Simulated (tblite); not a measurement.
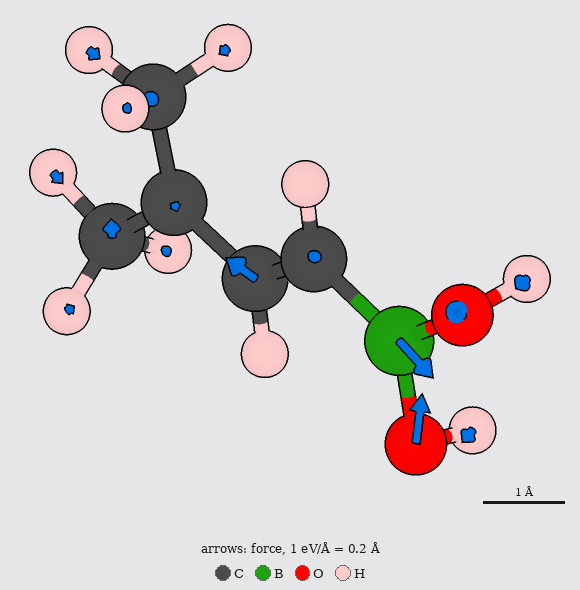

Starting geometry of C5H10BO2 (charge +1) with the computed forces as blue arrows. A ball-and-stick model, seen from a free direction.

Level of theory: GFN2-xTB geometry optimisation, gas phase in tblite. 

**Is this structure relaxed? If not, where do the atoms go?**

It isn't relaxed: the largest force vector, on the B atom, is 3.65 eV/Å. The final displacements follow the starting forces only in part (cosine between the two patterns 0.39). The energy falls by 2.094 eV in 91 geometry steps. The largest move after the best rigid fit is that of an H atom, 0.84 Å. By element the largest moves are H 0.84 Å, O 0.42 Å, B 0.29 Å, C 0.20 Å. Some distances before and after: B–O 1.473 → 1.335 Å, C–C 1.485 → 1.415 Å, C–H 1.123 → 1.086 Å, C–C 1.496 → 1.460 Å. Bond angles that change, for instance: B–O–H 103.7° → 121.1°, B–O–H 104.7° → 119.9°, O–B–O 119.1° → 128.9°. Among other motions, groups turn about B–O by about 90°, B–O by about 90°.

The GFN2-xTB geometry optimisation behind this (18 atoms in its input) took 1.2 s (wall time) on one thread of AMD EPYC 7R43, with a peak memory of 0.18 GiB. The host was shared with other jobs, which can slow a run.
